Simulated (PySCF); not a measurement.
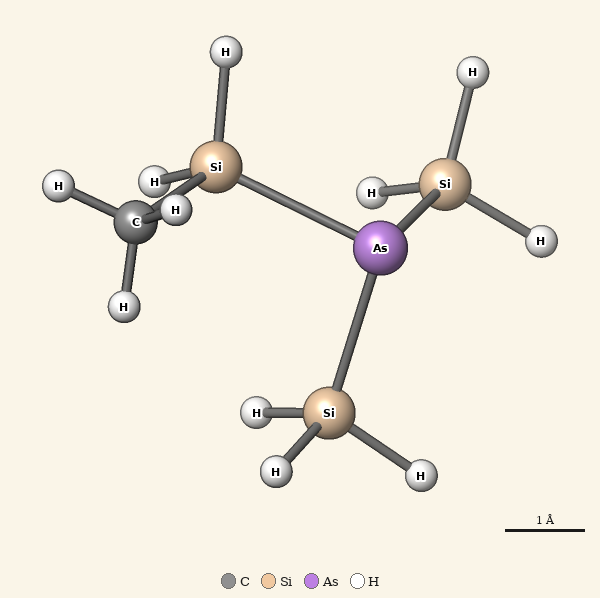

The structure as given in the input (ball-and-stick view, seen at a tilt). Bond lengths as drawn: As–Si 2.32 to 2.33 Å, C–H 1.09 Å, C–Si 1.90 Å and H–Si 1.47 to 1.48 Å.

## Excited-state calculation, with input and output: CH$_{11}$AsSi$_{3}$

The run: excited-state calculation of CH$_{11}$AsSi$_{3}$, SMILES C[SiH2][As]([SiH3])[SiH3]. Method and program: TDDFT PBE0/pcSseg-1, vertical, gas phase, core orbitals frozen in the response (PySCF 2.14.0).

The run did not end well. The geometry comes from this level: GFN2-xTB.

Input
```
{"job": {"kind": "uv", "xc": "PBE0", "basis": "pcSseg-1", "nstates": 3, "ntriplets": 0, "tda": false, "scf": {"diis": false, "max_cycle": 82}}, "charge": 0, "multiplicity": 1}
C     -2.594039    -0.722599     0.435976
Si    -1.317932     0.604905    -0.042293
As     0.542967     0.306372     1.327492
Si     1.361682    -1.629523     0.346212
Si     1.963237     1.808216     0.283369
H     -3.514502    -0.627715    -0.131135
H     -2.196647    -1.719106     0.258754
H     -2.845542    -0.650992     1.491595
H     -1.922737     1.932439     0.175145
H     -1.075942     0.495598    -1.495498
H      1.372132    -1.627570    -1.125949
H      0.560396    -2.790520     0.762555
H      2.741669    -1.885598     0.782461
H      3.337271     1.626127     0.772192
H      2.015940     1.702117    -1.183101
H      1.564450     3.186794     0.598298
```

The first line tells a small driver script what to run in PySCF; the rest is the geometry in Å.

Launch command:
```bash
OMP_NUM_THREADS=1 python <driver script> task.json out
```

Output
```
final grid: 119152 points
cycle   1  E = -3148.0987320583  dE = -8.645e-01  |g| = 7.248e-01  |ddm| = 3.633e+00
cycle   2  E = -3148.0964880100  dE =  2.244e-03  |g| = 5.463e-01  |ddm| = 5.958e-01
cycle   3  E = -3148.0785319919  dE =  1.796e-02  |g| = 5.997e-01  |ddm| = 7.328e-01
cycle   4  E = -3148.0460971117  dE =  3.243e-02  |g| = 6.717e-01  |ddm| = 9.514e-01
cycle   5  E = -3147.9931006905  dE =  5.300e-02  |g| = 8.525e-01  |ddm| = 1.201e+00
cycle   6  E = -3147.8956616281  dE =  9.744e-02  |g| = 1.003e+00  |ddm| = 1.595e+00
cycle   7  E = -3147.7370865210  dE =  1.586e-01  |g| = 1.371e+00  |ddm| = 2.045e+00
cycle   8  E = -3147.3584827618  dE =  3.786e-01  |g| = 1.668e+00  |ddm| = 2.883e+00
cycle   9  E = -3146.4934846997  dE =  8.650e-01  |g| = 2.642e+00  |ddm| = 4.171e+00
cycle  10  E = -3134.5836857400  dE =  1.191e+01  |g| = 4.316e+00  |ddm| = 1.143e+01
[... 62 cycles left out ...]
cycle  73  E = -2366.2926924798  dE =  3.834e+02  |g| = 3.260e+01  |ddm| = 7.134e+01
cycle  74  E = -2749.7087815820  dE = -3.834e+02  |g| = 3.901e+01  |ddm| = 7.134e+01
cycle  75  E = -2366.2926924798  dE =  3.834e+02  |g| = 3.260e+01  |ddm| = 7.134e+01
cycle  76  E = -2749.7087815820  dE = -3.834e+02  |g| = 3.901e+01  |ddm| = 7.134e+01
cycle  77  E = -2366.2926924798  dE =  3.834e+02  |g| = 3.260e+01  |ddm| = 7.134e+01
cycle  78  E = -2749.7087815820  dE = -3.834e+02  |g| = 3.901e+01  |ddm| = 7.134e+01
cycle  79  E = -2366.2926924798  dE =  3.834e+02  |g| = 3.260e+01  |ddm| = 7.134e+01
cycle  80  E = -2749.7087815820  dE = -3.834e+02  |g| = 3.901e+01  |ddm| = 7.134e+01
cycle  81  E = -2366.2926924798  dE =  3.834e+02  |g| = 3.260e+01  |ddm| = 7.134e+01
cycle  82  E = -2749.7087815820  dE = -3.834e+02  |g| = 3.901e+01  |ddm| = 7.134e+01
SCF not converged, last energy = -2749.7087815820
```

What the run reported

| quantity | value |
| --- | --- |
| outcome | not converged |
| total energy | −2749.708782 hartree |
| HOMO | −197.40 eV |
| LUMO | −173.55 eV |
| dipole moment | 376.19 D |
| hardware | 1 CPU thread, shared host |
| wall time | 79 s |
| peak memory | 0.78 GiB |

Some settings of this run were drawn to be unusual or wrong. The run did not converge. At least one of its steps failed, so the values that rest on that step are not results. Spin–orbit coupling is left out, which matters for the heavy atoms.

Hardware: one thread of Arm Neoverse V1. The machine was shared with other jobs.
